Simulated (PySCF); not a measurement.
# C₄H₅BF₂S: NMR shielding calculation

C₄H₅BF₂S, computed with GIAO PBE0/pcSseg-1 NMR shielding, non-relativistic, gas phase (PySCF 2.14.0).

The geometry comes from this level: GFN2-xTB. Figures and captions count atoms from 1; the log counts them from 0 in places.

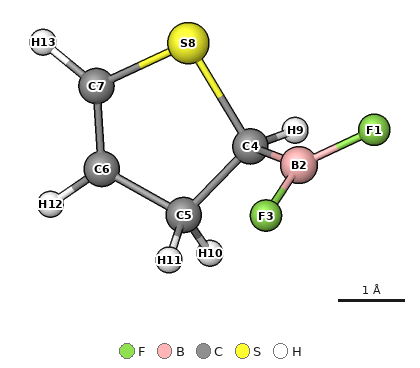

Fig. 1: The structure as given in the input (ball-and-stick view, seen at a tilt; atoms are numbered from 1 in the order of the input).

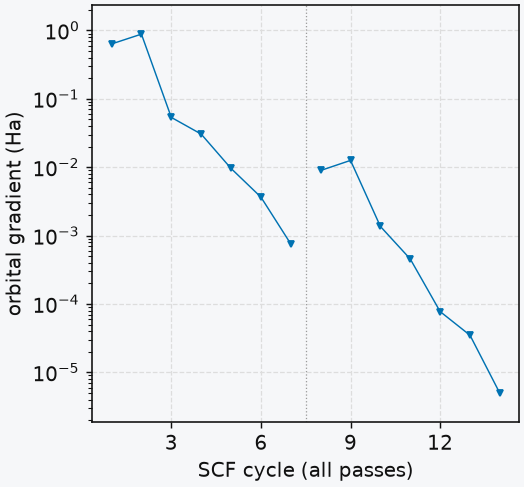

Fig. 2: Convergence of the self-consistent field: orbital gradient against the SCF cycle. The dotted line marks the change from a coarse to the final integration grid. The first 7 cycles use a coarse grid, the final grid takes over at cycle 8, and the field converges after 14 cycles in all.

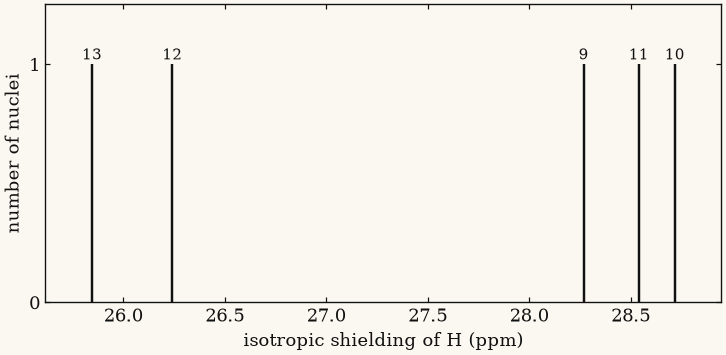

Fig. 3: Isotropic shieldings of the hydrogen nuclei in this fixed geometry, labelled by atom number; shielding grows to the right, so chemical shift grows to the left. The least shielded is H13 (25.8 ppm), the most shielded H10 (28.7 ppm).

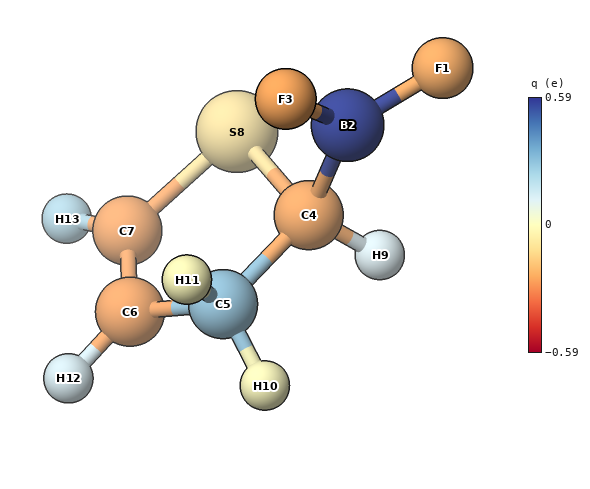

Fig. 4: ESP-fitted charges, as the colour of each atom (ball-and-stick view, seen at a tilt; atoms are numbered from 1 in the order of the input). By element: F −0.24, B +0.56, C −0.26 to +0.29, S −0.10 and H −0.01 to +0.24 e.

These pictures come from the run below.

The input
```
{"job": {"kind": "nmr", "xc": "PBE0", "basis": "pcSseg-1"}, "charge": 0, "multiplicity": 1}
F      3.091697     0.983658    -0.292194
B      2.053724     0.384062     0.249355
F      2.227664     0.022337     1.503050
C      0.694627     0.154860    -0.518866
C     -0.206811    -0.973181     0.010550
C     -1.604464    -0.445371     0.129990
C     -1.739668     0.866170     0.024074
S     -0.265826     1.750078    -0.308966
H      0.831241     0.070912    -1.599331
H     -0.163531    -1.833750    -0.659859
H      0.134108    -1.304906     0.997177
H     -2.418316    -1.119196     0.333678
H     -2.638832     1.444813     0.113615
```

The first line tells a small driver script what to run in PySCF; the rest is the geometry in Å.

Run as:
```bash
OMP_NUM_THREADS=1 python <driver script> task.json out
```

Log
```
coarse grid: 12328 points
cycle   1  E = -777.5402563987  dE =  1.139e+00  |g| = 6.330e-01  |ddm| = 3.420e+00
cycle   2  E = -777.4905071074  dE =  4.975e-02  |g| = 8.813e-01  |ddm| = 8.435e-01
cycle   3  E = -777.6094326059  dE = -1.189e-01  |g| = 5.344e-02  |ddm| = 4.903e-01
cycle   4  E = -777.6099460848  dE = -5.135e-04  |g| = 3.046e-02  |ddm| = 9.044e-02
cycle   5  E = -777.6101622220  dE = -2.161e-04  |g| = 9.583e-03  |ddm| = 3.442e-02
cycle   6  E = -777.6101811937  dE = -1.897e-05  |g| = 3.651e-03  |ddm| = 9.767e-03
cycle   7  E = -777.6101843606  dE = -3.167e-06  |g| = 7.544e-04  |ddm| = 3.833e-03
final grid: 117856 points
cycle   8  E = -777.6692111842  dE = -5.532e-05  |g| = 8.945e-03  |ddm| = 2.951e-02
cycle   9  E = -777.6691898280  dE =  2.136e-05  |g| = 1.256e-02  |ddm| = 2.034e-02
cycle  10  E = -777.6692307597  dE = -4.093e-05  |g| = 1.360e-03  |ddm| = 1.368e-02
cycle  11  E = -777.6692311936  dE = -4.339e-07  |g| = 4.543e-04  |ddm| = 1.585e-03
cycle  12  E = -777.6692312431  dE = -4.955e-08  |g| = 7.741e-05  |ddm| = 4.153e-04
cycle  13  E = -777.6692312443  dE = -1.156e-09  |g| = 3.487e-05  |ddm| = 9.807e-05
cycle  14  E = -777.6692312445  dE = -2.074e-10  |g| = 4.946e-06  |ddm| = 2.512e-05
converged SCF energy = -777.6692312445

GIAO shielding tensors (ppm)
atom      isotropic    diamagn.    paramagn.     s11        s22        s33       span
  0 F      242.895     465.482    -222.588     72.042    290.181    366.461    294.419
  1 B       73.955     192.377    -118.422     52.754     80.048     89.063     36.309
  2 F      251.130     468.401    -217.271     91.924    281.435    380.033    288.109
  3 C      154.058     254.394    -100.336    110.389    174.441    177.343     66.954
  4 C      146.347     246.299     -99.952    113.360    156.434    169.247     55.887
  5 C       60.028     254.453    -194.425    -33.471     86.163    127.393    160.865
  6 C       53.355     258.805    -205.449    -43.110     75.951    127.224    170.334
  7 S      402.314    1055.863    -653.549    197.787    280.578    728.579    530.791
  8 H       28.268      31.044      -2.776     23.244     26.419     35.142     11.898
  9 H       28.717      29.805      -1.088     23.960     26.846     35.346     11.386
 10 H       28.540      30.046      -1.506     23.018     28.363     34.238     11.220
 11 H       26.241      30.334      -4.093     23.756     25.143     29.825      6.069
 12 H       25.846      30.249      -4.403     23.612     25.357     28.569      4.957
```

Results in brief

- outcome: converged
- total energy: −777.669231 hartree
- HOMO: −6.21 eV
- LUMO: −0.43 eV
- dipole moment: 2.59 D
- isotropic shielding, F: 242.9 to 251.1 ppm
- isotropic shielding, B: 74.0 ppm
- isotropic shielding, C: 53.4 to 154.1 ppm
- isotropic shielding, S: 402.3 ppm
- isotropic shielding, H: 25.8 to 28.7 ppm
- hardware: 1 CPU thread, shared host
- wall time: 21 s
- peak memory: 0.83 GiB

Hardware: one thread of Arm Neoverse V1. The machine was shared with other jobs.
